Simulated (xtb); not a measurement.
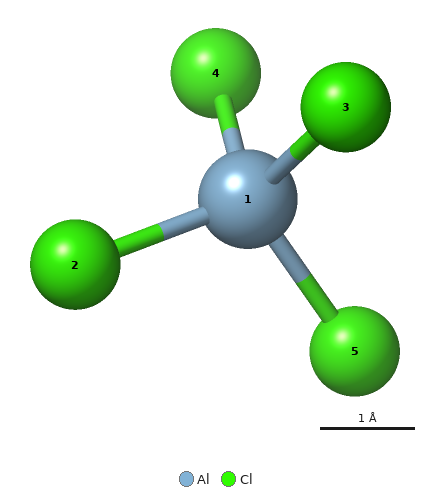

**Figure 1.** The input geometry (ball-and-stick view, seen at a tilt; atoms are numbered from 1 in the order of the input). Sticks mark near contacts.

## AlCl₄ (charge −1): geometry relaxation (part 1 of 2)

The run: geometry relaxation of AlCl₄, charge −1, SMILES [Cl][Al-]([Cl])([Cl])[Cl]. Method and program: GFN2-xTB (xtb 6.7.1).

The geometry comes from this level: GFN2-xTB.

## The input (struc.xyz)
```
5

Al    -0.000240     0.000310     0.000830
Cl     0.009750    -0.017320     2.115030
Cl     1.989000     0.009820    -0.715840
Cl    -1.003560     1.730380    -0.685600
Cl    -0.994960    -1.723190    -0.714420
```

## File xcontrol
```
$chrg -1
$spin 0
$end
```

Machine: 1 thread of Intel Xeon @ 2.50GHz (Skylake/Cascade Lake), 16 GiB of memory available, shared host.

Launch command:
```bash
xtb struc.xyz --input xcontrol --ohess vtight --gfn 2 > run.log
```

## Log
```
* xtb version 6.7.1
   ID    Z sym.   atoms
    1   13 Al     1
    2   17 Cl     2-5

           -------------------------------------------------
          |                Calculation Setup                |
           -------------------------------------------------

          program call               : xtb struc.xyz --input xcontrol --ohess vtight --gfn 2
          coordinate file            : struc.xyz
          omp threads                :                     1

           -------------------------------------------------
          |                 G F N 2 - x T B                 |
           -------------------------------------------------

      * Hamiltonian:
        H0-scaling (s, p, d)           1.850000    2.230000    2.230000
        zeta-weighting                 0.500000
      * Dispersion:
        s8                             2.700000
        a1                             0.520000
        a2                             5.000000
        s9                             5.000000
      * Repulsion:
        kExp                           1.500000    1.000000
        rExp                           1.000000
      * Coulomb:
        alpha                          2.000000
        third order                    shell-resolved
        anisotropic                    true
        a3                             3.000000
        a5                             4.000000
        cn-shift                       1.200000
        cn-exp                         4.000000
        max-rad                        5.000000

          ...................................................
          :                      SETUP                      :
          :.................................................:
          :  # basis functions                  50          :
          :  # atomic orbitals                  45          :
          :  # shells                           15          :
          :  # electrons                        32          :
          :  max. iterations                   250          :
          :  Hamiltonian                  GFN2-xTB          :
          :  restarted?                      false          :
          :  GBSA solvation                  false          :
          :  PC potential                    false          :
          :  electronic temp.          300.0000000     K    :
          :  accuracy                    1.0000000          :
          :  -> integral cutoff          0.2500000E+02      :
          :  -> integral neglect         0.1000000E-07      :
          :  -> SCF convergence          0.1000000E-05 Eh   :
          :  -> wf. convergence          0.1000000E-03 e    :
          :  Broyden damping             0.4000000          :
          :  net charge                         -1          :
          :  unpaired electrons                  0          :
          ...................................................

 iter      E             dE          RMSdq      gap      omega  full diag
   1    -19.7500971 -0.197501E+02  0.829E+00    9.36       0.0  T
   2    -19.8233972 -0.733001E-01  0.467E+00    8.84       1.0  T
   3    -19.8398630 -0.164658E-01  0.148E+00    8.94       1.0  T
   4    -19.8405702 -0.707188E-03  0.877E-01    9.07       1.0  T
   5    -19.8402079  0.362311E-03  0.389E-01    8.96       1.0  T
   6    -19.8388797  0.132815E-02  0.624E-01    9.29       1.0  T
   7    -19.8396462 -0.766446E-03  0.502E-01    8.90       1.0  T
   8    -19.8408032 -0.115706E-02  0.583E-02    9.05       1.0  T
   9    -19.8408203 -0.171030E-04  0.108E-02    9.06       4.1  T
  10    -19.8408208 -0.504644E-06  0.368E-03    9.07      12.1  T
  11    -19.8408209 -0.425840E-07  0.206E-03    9.07      21.7  T
  12    -19.8408209 -0.197567E-07  0.113E-04    9.07     394.2  T
  13    -19.8408209  0.560014E-10  0.156E-04    9.07     285.8  T

   *** convergence criteria satisfied after 13 iterations ***

         #    Occupation            Energy/Eh            Energy/eV
      -------------------------------------------------------------
         1        2.0000           -0.9032205             -24.5779
       ...           ...                  ...                  ...
        10        2.0000           -0.2972709              -8.0892
        11        2.0000           -0.2829579              -7.6997
        12        2.0000           -0.2829136              -7.6985
        13        2.0000           -0.2828732              -7.6974
        14        2.0000           -0.2764503              -7.5226
        15        2.0000           -0.2764393              -7.5223
        16        2.0000           -0.2764002              -7.5212 (HOMO)
        17                          0.0568483               1.5469 (LUMO)
        18                          0.0690974               1.8802
        19                          0.0692736               1.8850
        20                          0.0694273               1.8892
        21                          0.1415339               3.8513
       ...                                ...                  ...
        45                          1.1639743              31.6734
      -------------------------------------------------------------
                  HL-Gap            0.3332485 Eh            9.0682 eV
             Fermi-level           -0.1097759 Eh           -2.9872 eV

 SCC (total)                   0 d,  0 h,  0 min,  0.013 sec
 SCC setup                      ...        0 min,  0.000 sec (  0.724%)
 Dispersion                     ...        0 min,  0.000 sec (  0.195%)
 classical contributions        ...        0 min,  0.000 sec (  0.145%)
 integral evaluation            ...        0 min,  0.002 sec ( 16.121%)
 iterations                     ...        0 min,  0.007 sec ( 54.166%)
 molecular gradient             ...        0 min,  0.004 sec ( 27.870%)
 printout                       ...        0 min,  0.000 sec (  0.673%)

         :::::::::::::::::::::::::::::::::::::::::::::::::::::
         ::                     SUMMARY                     ::
         :::::::::::::::::::::::::::::::::::::::::::::::::::::
         :: total energy             -19.814921340571 Eh    ::
         :: gradient norm              0.000298588604 Eh/a0 ::
         :: HOMO-LUMO gap              9.068152299056 eV    ::
         ::.................................................::
         :: SCC energy               -19.840816847790 Eh    ::
         :: -> isotropic ES            0.156762088741 Eh    ::
         :: -> anisotropic ES         -0.007321223871 Eh    ::
         :: -> anisotropic XC         -0.004066137665 Eh    ::
         :: -> dispersion             -0.006341096863 Eh    ::
         :: repulsion energy           0.025895507219 Eh    ::
         :: add. restraining           0.000000000000 Eh    ::
         :: total charge              -1.000000000000 e     ::
         :::::::::::::::::::::::::::::::::::::::::::::::::::::

      -----------------------------------------------------------
     |                   =====================                   |
     |                        A N C O P T                        |
     |                   =====================                   |
     |               Approximate Normal Coordinate               |
     |                Rational Function Optimizer                |
      -----------------------------------------------------------
      -----------------------------------------------------------
     |                   =====================                   |
     |                        A N C O P T                        |
     |                   =====================                   |
     |               Approximate Normal Coordinate               |
     |                Rational Function Optimizer                |
      -----------------------------------------------------------

          ...................................................
          :                      SETUP                      :
          :.................................................:
          :   optimization level         verytight          :
          :   max. optcycles                   200          :
          :   ANC micro-cycles                  20          :
          :   degrees of freedom                 9          :
          :.................................................:
          :   RF solver                   davidson          :
          :   write xtbopt.log                true          :
          :   linear?                        false          :
          :   energy convergence         0.1000000E-06 Eh   :
          :   grad. convergence          0.2000000E-03 Eh/α :
          :   maxmium RF displ.          1.0000000          :
          :   Hlow (freq-cutoff)         0.1000000E-01      :
          :   Hmax (freq-cutoff)         5.0000000          :
          :   S6 in model hess.         20.0000000          :
          ...................................................

generating ANC from exact Hessian ...
Using Lindh-Hessian (1995)
 Shifting diagonal of input Hessian by    7.9301664598219277E-003
 Lowest  eigenvalues of input Hessian
    0.000000    0.000000    0.000000    0.000000    0.000000    0.000000
    0.010000    0.010002    0.011329    0.011334    0.011346    0.126486
    0.282931    0.283249    0.283544
 Highest eigenvalues
    0.011334    0.011346    0.126486    0.282931    0.283249    0.283544

........................................................................
.............................. CYCLE    1 ..............................
........................................................................

 iter      E             dE          RMSdq      gap      omega  full diag
   1    -19.8408209 -0.198408E+02  0.446E-06    9.07       0.0  T
   2    -19.8408209 -0.142109E-13  0.301E-06    9.07   14874.9  T
   3    -19.8408209 -0.106581E-13  0.240E-06    9.07   18648.1  T
     SCC iter.                  ...        0 min,  0.002 sec
     gradient                   ...        0 min,  0.004 sec
 * total energy  :   -19.8149213 Eh     change       -0.1147278E-09 Eh
   gradient norm :     0.0002992 Eh/α   predicted     0.0000000E+00 (-100.00%)
   displ. norm   :     0.0142567 α      lambda       -0.1557958E-05
   maximum displ.:     0.0100914 α      in ANC's #3, #2, #4, ...

........................................................................
.............................. CYCLE    2 ..............................
........................................................................

 iter      E             dE          RMSdq      gap      omega  full diag
   1    -19.8409786 -0.198410E+02  0.504E-02    9.08       0.0  T
   2    -19.8409790 -0.322466E-06  0.407E-02    9.08       1.1  T
   3    -19.8409790 -0.301461E-07  0.155E-02    9.08       2.9  T
   4    -19.8409790 -0.154445E-07  0.260E-03    9.08      17.2  T
   5    -19.8409790 -0.371404E-08  0.149E-03    9.08      30.1  T
   6    -19.8409790 -0.210627E-08  0.766E-04    9.08      58.4  T
   7    -19.8409790 -0.667541E-09  0.245E-04    9.08     182.5  T
     SCC iter.                  ...        0 min,  0.004 sec
     gradient                   ...        0 min,  0.004 sec
 * total energy  :   -19.8149206 Eh     change        0.7731368E-06 Eh
   gradient norm :     0.0003117 Eh/α   predicted    -0.7781745E-06 (-200.65%)
   displ. norm   :     0.0107207 α      lambda       -0.1852429E-05
   maximum displ.:     0.0087891 α      in ANC's #3, #4, #5, ...

........................................................................
.............................. CYCLE    3 ..............................
........................................................................

 iter      E             dE          RMSdq      gap      omega  full diag
   1    -19.8409671 -0.198410E+02  0.395E-02    9.08       0.0  T
   2    -19.8409673 -0.202068E-06  0.333E-02    9.08       1.3  T
   3    -19.8409673 -0.149063E-07  0.162E-02    9.08       2.8  T
   4    -19.8409673 -0.102258E-07  0.193E-03    9.08      23.2  T
   5    -19.8409673 -0.348018E-08  0.578E-04    9.08      77.4  T
   6    -19.8409673 -0.189317E-09  0.350E-04    9.08     127.6  T
     SCC iter.                  ...        0 min,  0.003 sec
     gradient                   ...        0 min,  0.004 sec
 * total energy  :   -19.8149217 Eh     change       -0.1158241E-05 Eh
   gradient norm :     0.0001514 Eh/α   predicted    -0.9273352E-06 ( -19.94%)
   displ. norm   :     0.0046995 α      lambda       -0.3039869E-06
   maximum displ.:     0.0032442 α      in ANC's #2, #6, #1, ...

........................................................................
.............................. CYCLE    4 ..............................
........................................................................

 iter      E             dE          RMSdq      gap      omega  full diag
   1    -19.8408684 -0.198409E+02  0.112E-02    9.07       0.0  T
   2    -19.8408684 -0.331745E-07  0.814E-03    9.07       5.5  T
   3    -19.8408684 -0.281136E-08  0.319E-03    9.07      14.0  T
   4    -19.8408684 -0.180528E-08  0.741E-04    9.07      60.3  T
   5    -19.8408684 -0.435467E-09  0.382E-04    9.07     117.1  T
     SCC iter.                  ...        0 min,  0.004 sec
     gradient                   ...        0 min,  0.006 sec
 * total energy  :   -19.8149218 Eh     change       -0.4060466E-07 Eh
   gradient norm :     0.0001446 Eh/α   predicted    -0.1519336E-06 ( 274.18%)
   displ. norm   :     0.0021180 α      lambda       -0.1259665E-06
   maximum displ.:     0.0015577 α      in ANC's #2, #6, #1, ...

   *** GEOMETRY OPTIMIZATION CONVERGED AFTER 4 ITERATIONS ***

------------------------------------------------------------------------
 total energy gain   :        -0.0000004 Eh       -0.0003 kcal/mol
 total RMSD          :         0.0018482 a0        0.0010 Å
 total power (kW/mol):        -0.0002795 (step)   -0.0267 (real)
------------------------------------------------------------------------

 ANCopt (total)                0 d,  0 h,  0 min,  0.042 sec
 optimizer setup                ...        0 min,  0.000 sec (  0.196%)
 model hessian                  ...        0 min,  0.000 sec (  0.235%)
 ANC generation                 ...        0 min,  0.000 sec (  0.173%)
 coordinate transformation      ...        0 min,  0.000 sec (  0.068%)
 single point calculation       ...        0 min,  0.041 sec ( 97.273%)
 optimization log               ...        0 min,  0.000 sec (  0.720%)
 hessian update                 ...        0 min,  0.000 sec (  0.056%)
 rational function              ...        0 min,  0.000 sec (  0.705%)

================
 final structure:
================
5
 xtb: 6.7.1
Al           0.00001823921488       -0.00000135650360       -0.00001060965796
Cl           0.00998577668364       -0.01723629263507        2.11404702688740
Cl           1.98963645922755        0.01023990110634       -0.71494495454362
Cl          -1.00382613907358        1.72994204452833       -0.68514383197404
Cl          -0.99582433605248       -1.72294429649600       -0.71394763071177

 Bond Distances (Angstroems)
 ---------------------------
Al1-Cl2=2.1142       Al1-Cl3=2.1142       Al1-Cl4=2.1142       Al1-Cl5=2.1142       Cl2-Al1=2.1142       Cl3-Al1=2.1142
Cl4-Al1=2.1142       Cl5-Al1=2.1142
 Cl Al Rav=2.1142 sigma=0.0000  Rmin=2.1142  Rmax=2.1142     4

 selected bond angles (degree)
 --------------------
Cl3-Al1-Cl2=109.50             Cl4-Al1-Cl2=109.45             Cl4-Al1-Cl3=109.47             Cl5-Al1-Cl2=109.47
Cl5-Al1-Cl3=109.45             Cl5-Al1-Cl4=109.50

 selected dihedral angles (degree)
 ---------------------------------

           -------------------------------------------------
          |                Final Singlepoint                |
           -------------------------------------------------
```

The xtb run behind this (5 atoms in its input) took 0.56 s of wall time on one thread of Intel Xeon Platinum 8259CL (Skylake/Cascade Lake). The machine was shared with other jobs.
